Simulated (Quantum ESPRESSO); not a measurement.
# 1T-HfTe2, 2 layers, AA stacking: a series in the field along the normal, part 2 of 4

Wanted: a table for 1T-HfTe2, 2 layers, AA stacking against the field along the normal, and what can be fitted to it.

Quantum ESPRESSO 7.5; plane-wave DFT, PBE, GBRV ultrasoft pseudopotentials.

So far. Step 2 (Relaxing cell and ions of the reference):  The last row is no step: it is a fresh SCF in the final cell with a new plane-wave basis, -2 meV from the row before.

## Step 3: SCF with pw.x, 0 V/Å

The self-consistent run of this member.

Level of this step: plane-wave DFT, PBE, GBRV ultrasoft pseudopotentials (Quantum ESPRESSO 7.5).

Input file m0.scf.in:

```
&control
  prefix = 'm0.scf'
  outdir = './out'
  pseudo_dir = './pseudo'
  calculation = 'scf'
  tprnfor = .true.
  tefield = .true.
  dipfield = .true.
/
&system
  ibrav = 0
  nat = 6
  ntyp = 2
  ecutwfc = 40
  ecutrho = 200
  occupations = 'smearing'
  smearing = 'fd'
  degauss = 0.002
  edir = 3
  emaxpos = 0.97
  eopreg = 0.04
  eamp = 0.0
  nbnd = 30
/
&electrons
  conv_thr = 1e-09
  mixing_beta = 0.4
  electron_maxstep = 120
  mixing_mode = 'plain'
/
ATOMIC_SPECIES
  Te  127.6000  te_pbe_v1.uspp.F.UPF
  Hf  178.4900  hf_pbe_v1.uspp.F.UPF
CELL_PARAMETERS angstrom
  3.90923743400000 0.00000000000000 0.00000000000000
  -1.95461871700000 3.38549892800000 0.00000000000000
  0.00000000000000 0.00000000000000 27.78629466000000
ATOMIC_POSITIONS crystal
  Te  0.666666666700 0.333333333300 0.316281089400
  Hf  0.000000000000 0.000000000000 0.380857464200
  Te  0.333333333300 0.666666666700 0.445076125700
  Te  0.666666666700 0.333333333300 0.554923874300
  Hf  0.000000000000 0.000000000000 0.619142535800
  Te  0.333333333300 0.666666666700 0.683718910600
K_POINTS automatic
  6 6 1 0 0 0
```

Launch:

```console
OMP_NUM_THREADS=1 mpirun -n 4 pw.x -nk 2 -in m0.scf.in > m0.scf.out
```

What it wrote:

```text
[banner, memory and clock lines left out]
Program PWSCF v.7.5 starts
[citation notice left out]

[...]
bravais-lattice index     =            0
     lattice parameter (alat)  =       7.3874  a.u.
     unit-cell volume          =    2481.6582 (a.u.)^3
     number of atoms/cell      =            6
     number of atomic types    =            2
     number of electrons       =        48.00
     number of Kohn-Sham states=           30
     kinetic-energy cutoff     =      40.0000  Ry
     charge density cutoff     =     200.0000  Ry
     scf convergence threshold =      1.0E-09
     mixing beta               =       0.4000
     number of iterations used =            8  plain     mixing
     Exchange-correlation= SLA  PW   PBE  PBE
                           (   1   4   3   4   0   0   0)

[...]
PseudoPot. # 1 for Te read from file:
     ./pseudo/te_pbe_v1.uspp.F.UPF
     Pseudo is Ultrasoft + core correction, Zval =  6.0
     Generated by new atomic code, or converted to UPF format
     Using radial grid of  891 points,  5 beta functions with:
                l(1) =   0
                l(2) =   0
                l(3) =   1
                l(4) =   1
                l(5) =   2
     Q(r) pseudized with  6 coefficients,  rinner =    1.800   1.800   1.800
                                                       1.800   1.800

     PseudoPot. # 2 for Hf read from file:
     ./pseudo/hf_pbe_v1.uspp.F.UPF
     Pseudo is Ultrasoft + core correction, Zval = 12.0
     Generated by new atomic code, or converted to UPF format
     Using radial grid of  921 points,  8 beta functions with:
                l(1) =   0
                l(2) =   0
                l(3) =   0
                l(4) =   1
                l(5) =   1
                l(6) =   2
                l(7) =   2
                l(8) =   3
     Q(r) pseudized with  6 coefficients,  rinner =    1.200   1.200   1.200
                                                       1.200   1.200   1.200
                                                       1.200

     atomic species   valence    mass     pseudopotential
     Te                6.00   127.60000     Te( 1.00)
     Hf               12.00   178.49000     Hf( 1.00)

     No symmetry found

[...]
number of k points=    20  Fermi-Dirac smearing, width (Ry)=  0.0020
[...]
Dense  grid:   118569 G-vectors     FFT dimensions: (  36,  36, 240)

     Smooth grid:    84793 G-vectors     FFT dimensions: (  30,  30, 216)

     Check: negative core charge=   -0.000010

     Initial potential from superposition of free atoms

     starting charge      43.9991, renormalised to      48.0000

     negative rho (up, down):  2.379E-01 0.000E+00

     Adding external electric field

     Computed dipole along edir(3) :
        Dipole               -0.0000 Ry au,         -0.0000 Debye
        Dipole field         -0.0000 Ry au,

        Potential amp.        0.0000 Ry
        Total length         50.4081 bohr

     Starting wfcs are   42 randomized atomic wfcs

     per-process dynamical memory:    78.1 Mb

     Self-consistent Calculation

     iteration #  1     ecut=    40.00 Ry     beta= 0.40
     Davidson diagonalization with overlap
     ethr =  1.00E-02,  avg # of iterations =  2.8

     negative rho (up, down):  2.297E-01 0.000E+00

     Adding external electric field

     Computed dipole along edir(3) :
        Dipole               -0.0007 Ry au,         -0.0017 Debye
        Dipole field         -0.0000 Ry au,

        Potential amp.        0.0003 Ry
        Total length         50.4081 bohr

     total energy              =    -424.17176155 Ry
     estimated scf accuracy    <       2.21618602 Ry

     iteration #  2     ecut=    40.00 Ry     beta= 0.40
[...]
negative rho (up, down):  2.277E-01 0.000E+00

[...]
Dipole                0.0126 Ry au,          0.0320 Debye
[...]
total energy              =    -424.16827832 Ry
     estimated scf accuracy    <       0.32484441 Ry

     iteration #  3     ecut=    40.00 Ry     beta= 0.40
[...]
negative rho (up, down):  2.280E-01 0.000E+00

[...]
Dipole               -0.0808 Ry au,         -0.2054 Debye
[...]
total energy              =    -424.23970455 Ry
     estimated scf accuracy    <       0.41687881 Ry

     iteration #  4     ecut=    40.00 Ry     beta= 0.40
[...]
negative rho (up, down):  2.283E-01 0.000E+00

[...]
Dipole                0.2173 Ry au,          0.5523 Debye
[...]
total energy              =    -424.26220946 Ry
     estimated scf accuracy    <       0.21811107 Ry

     iteration #  5     ecut=    40.00 Ry     beta= 0.40
[...]
negative rho (up, down):  2.296E-01 0.000E+00

[...]
Dipole               -0.0088 Ry au,         -0.0225 Debye
[...]
total energy              =    -424.25058496 Ry
     estimated scf accuracy    <       1.07593128 Ry

     iteration #  6     ecut=    40.00 Ry     beta= 0.40
[...]
negative rho (up, down):  2.295E-01 0.000E+00

[...]
Dipole                0.0024 Ry au,          0.0062 Debye
[...]
total energy              =    -424.28620815 Ry
     estimated scf accuracy    <       0.07157699 Ry

[...]
iteration # 16     ecut=    40.00 Ry     beta= 0.40
[...]
negative rho (up, down):  2.302E-01 0.000E+00

[...]
Dipole               -0.0000 Ry au,         -0.0000 Debye
[...]
total energy              =    -424.28491951 Ry
     estimated scf accuracy    <       0.00000008 Ry

     iteration # 17     ecut=    40.00 Ry     beta= 0.40
[...]
negative rho (up, down):  2.302E-01 0.000E+00

[...]
Dipole               -0.0000 Ry au,         -0.0000 Debye
[...]
total energy              =    -424.28491953 Ry
     estimated scf accuracy    <          4.3E-09 Ry

     iteration # 18     ecut=    40.00 Ry     beta= 0.40
[...]
negative rho (up, down):  2.302E-01 0.000E+00

[...]
Dipole                0.0000 Ry au,          0.0000 Debye
[...]
total energy              =    -424.28491953 Ry
     estimated scf accuracy    <          4.0E-09 Ry

     iteration # 19     ecut=    40.00 Ry     beta= 0.40
[...]
negative rho (up, down):  2.302E-01 0.000E+00

[...]
Dipole               -0.0000 Ry au,         -0.0000 Debye
[...]
End of self-consistent calculation

          k = 0.0000 0.0000 0.0000 ( 10671 PWs)   bands (ev):

   -61.3423 -61.3423 -29.9463 -29.9461 -29.9397 -29.9397 -29.9396 -29.9396
   -10.7484 -10.4661  -9.7407  -9.4214  -3.6074  -2.7321  -0.5777  -0.4833
    -0.4833  -0.4376  -0.4376   0.7584   1.8398   1.8398   1.9981   1.9981
     2.3766   2.5084   2.5084   2.5276   2.5276   2.8455

          k = 0.0000 0.1925 0.0000 ( 10647 PWs)   bands (ev):

   -61.3418 -61.3418 -29.9596 -29.9595 -29.9443 -29.9442 -29.9420 -29.9420
   -10.4632 -10.1807  -9.6032  -9.3281  -3.2655  -2.4651  -1.5440  -1.1563
    -0.4528  -0.3642  -0.2416  -0.0308   0.1557   0.8820   0.9609   1.1285
     2.1765   2.3001   3.1654   3.3429   3.4042   3.6491

[...]
the Fermi energy is     1.4959 ev

!    total energy              =    -424.28491953 Ry
     estimated scf accuracy    <          6.1E-10 Ry
     smearing contrib. (-TS)   =      -0.00034722 Ry
     internal energy E=F+TS    =    -424.28457231 Ry

     The total energy is F=E-TS. E is the sum of the following terms:
     one-electron contribution =   -1725.45319718 Ry
     hartree contribution      =     866.29851783 Ry
     xc contribution           =    -209.29132620 Ry
     ewald contribution        =     644.16143324 Ry
     electric field correction =       0.00000000 Ry

     convergence has been achieved in  19 iterations

     negative rho (up, down):  2.302E-01 0.000E+00

     Forces acting on atoms (cartesian axes, Ry/au):

     atom    1 type  1   force =    -0.00000001   -0.00000002   -0.00468472
     atom    2 type  2   force =     0.00000001   -0.00000000   -0.00149590
     atom    3 type  1   force =    -0.00000002    0.00000002   -0.00146316
     atom    4 type  1   force =     0.00000002   -0.00000000    0.00146196
     atom    5 type  2   force =     0.00000004    0.00000002    0.00149784
     atom    6 type  1   force =    -0.00000003   -0.00000002    0.00468398

     Total force =     0.007256     Total SCF correction =     0.000068

[...]
```

It took 62 s on 4 MPI ranks of Arm Neoverse V2, shared host; peak memory 1.1 GiB; 4.1 min of CPU time.

Read from the output:

```
free energy                          : -5772.6904 eV
energy at zero smearing              : -5772.6880 eV
Fermi energy                         : 1.496 eV
dipole along the normal              : 0 e·Å
valence top, on the run's zero       : 1.998 eV
conduction bottom, on the run's zero : 1.391 eV
```

By band count these two levels touch or overlap: there is no gap, and they are no band edges.

## Step 4: Electrostatic potential, 0 V/Å

plot_num = 11 writes the bare and Hartree potential, from which vacuum levels or, in a crystal, the mean potential are read.

Input file m0.pot.in:

```
&inputpp
  prefix = 'm0.scf'
  outdir = './out'
  filplot = 'm0.pot.dat'
  plot_num = 11
/
```

Launch:

```console
OMP_NUM_THREADS=1 mpirun -n 4 pp.x -in m0.pot.in > m0.pot.out
```

What it wrote:

```text
[banner, memory and clock lines left out]
Program POST-PROC v.7.5 starts

          URL

     ./out/m0.scf.save/

     IMPORTANT: XC functional enforced from input :
     Exchange-correlation= PBE
                           (   1   4   3   4   0   0   0)
     Any further DFT definition will be discarded
     Please, verify this is what you really want

     Check: negative core charge=   -0.000010

     negative rho (up, down):  2.302E-01 0.000E+00

     Adding external electric field

     Computed dipole along edir(3) :
        Dipole               -0.0000 Ry au,         -0.0000 Debye
        Dipole field         -0.0000 Ry au,

        Potential amp.        0.0000 Ry
        Total length         50.4081 bohr

     Calling punch_plot, plot_num =  11

     Adding external electric field

     Computed dipole along edir(3) :
        Dipole               -0.0000 Ry au,         -0.0000 Debye
        Dipole field         -0.0000 Ry au,

        Potential amp.        0.0000 Ry
        Total length         50.4081 bohr

     Writing data to file  m0.pot.dat
     Message from routine chdens:
     namelist plot not found or invalid, exiting
```

Elapsed: 1.2 s, on 4 MPI ranks; peak memory 0.22 GiB.

Read from the output:

```
work function of the upper face                                       : 4.759 eV
slope of the potential above                                          : 8.83e-5 eV/Å
upper vacuum line continued to the top atoms, over the Fermi level    : 4.758 eV
work function of the lower face                                       : 4.759 eV
slope of the potential below                                          : -6.92e-5 eV/Å
lower vacuum line continued to the bottom atoms, over the Fermi level : 4.758 eV
```

The potential energy, planar mean oscillates, so the rows of the table below give means over windows of 2.5 Å about each position, cut where the curve ends. Its maxima inside the range that stand out by 2 % of the span (Å: eV): 8.8: 18.6, 12.4: 18.5, 13.9: 3.24, 15.4: 18.5, 19.0: 18.6. Its minima: 7.9: 1.58, 11.0: -4.97, 13.3: 1.36, 14.5: 1.36, 16.8: -4.97, 19.9: 1.58.

Electrostatic potential energy of an electron, with the sawtooth; zero at the Fermi level. Potential energy, planar mean against z; means over each step:

```
z (Å)  potential energy, planar mean (eV)
  0.0                                4.76
  2.5                                4.76
  5.0                                4.75
  7.5                                6.07
 10.0                               0.571
 12.5                                6.97
 15.0                                7.74
 17.5                               -1.84
 20.0                                7.54
 22.5                                4.74
 25.0                                4.76
 27.5                                4.76
```

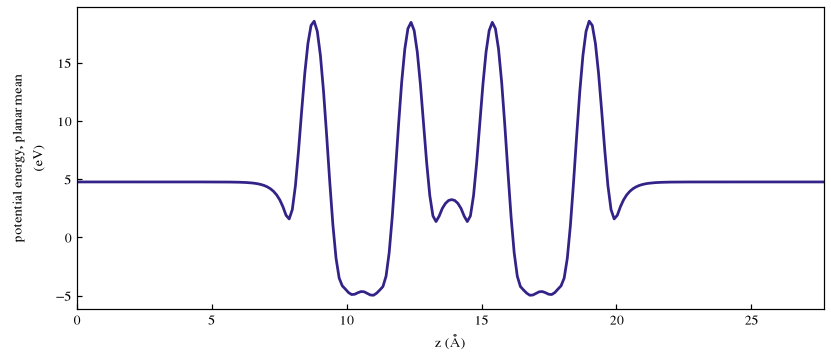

Potential energy, planar mean, plotted against z.

(Continued in part 3 of 4.)

[Logs are printed without paths, hosts, clocks, repeated set-up lines and the standing remarks that a program may print on its own settings, such as how far it seeks lower states.]

[Hosts, paths, dates, database ids (printed as entryN), source tags and the programs' standing remarks are cut or masked in the printed files.]

[Maps of the electrostatic potential energy from the unnamed code leave out the sawtooth potential of an applied field or a dipole correction, so their vacuum need not be flat; planar profiles and work functions include it.]
